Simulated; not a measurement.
# Cl2GaH6NSi: the cost of one run

All numbers below are computed with an electronic-structure code (RKS B3LYP/def2-SVP).

**1. Starting point**

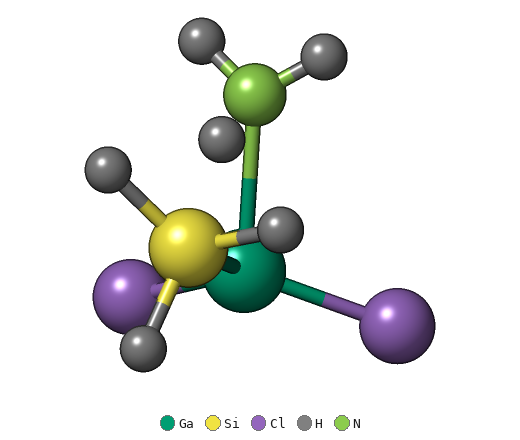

The starting structure, seen from a free direction (gallium teal, silicon yellow, chlorine purple, hydrogen grey, nitrogen green).

Structure file:

```xyz
11

Ga   -0.8039   -0.8800   -0.8052
Si    0.5787   -0.4587    1.5006
Cl    0.1385   -2.0661   -2.2700
Cl   -2.9064   -0.7960   -0.8566
H     0.3147    0.7787    0.1122
N    -0.0665    1.2355   -1.0835
H     0.2177   -1.5522    2.4103
H     2.0340   -0.5647    1.2950
H     0.3656    0.7586    2.3207
H     0.7535    1.4666   -1.6396
H    -0.6256    2.0783   -0.9838
```

**2. Pulling towards end A**

Springs on the bonds that form and break draw the guess towards this end; the thresholds are loose.

Contents of input.yaml:

```yaml
crystal:
  periodic: [false, false, false]
  atoms:
    - { symbol: Ga, position_ang: [-0.8039, -0.88, -0.8052] }
    - { symbol: Si, position_ang: [0.5787, -0.4587, 1.5006] }
    - { symbol: Cl, position_ang: [0.1385, -2.0661, -2.27] }
    - { symbol: Cl, position_ang: [-2.9064, -0.796, -0.8566] }
    - { symbol: H, position_ang: [0.3147, 0.7787, 0.1122] }
    - { symbol: "N", position_ang: [-0.0665, 1.2355, -1.0835] }
    - { symbol: H, position_ang: [0.2177, -1.5522, 2.4103] }
    - { symbol: H, position_ang: [2.034, -0.5647, 1.295] }
    - { symbol: H, position_ang: [0.3656, 0.7586, 2.3207] }
    - { symbol: H, position_ang: [0.7535, 1.4666, -1.6396] }
    - { symbol: H, position_ang: [-0.6256, 2.0783, -0.9838] }
basis:
  gaussian: { orbitals: def2-SVP }
hamiltonian:
  xc: b3lyp
relax:
  f_tol: 0.15
  max_steps: 25
  restrain:
    - { distance: [0, 5], at: 3.23, k: 30.0 }
    - { distance: [4, 1], at: 2.72, k: 30.0 }
    - { distance: [0, 1], at: 2.33, k: 30.0 }
    - { distance: [4, 5], at: 1.02, k: 30.0 }
```

Started as:

```
$ dft run input.yaml --threads 4 --pin off --max-ram 5120MiB --backend cpu --events-out ev --progress --plain --runs-dir out
```

What time and memory should one allow on 4 threads of Arm Neoverse N1, shared host?

About 46 s, with a peak of 0.37 GiB.
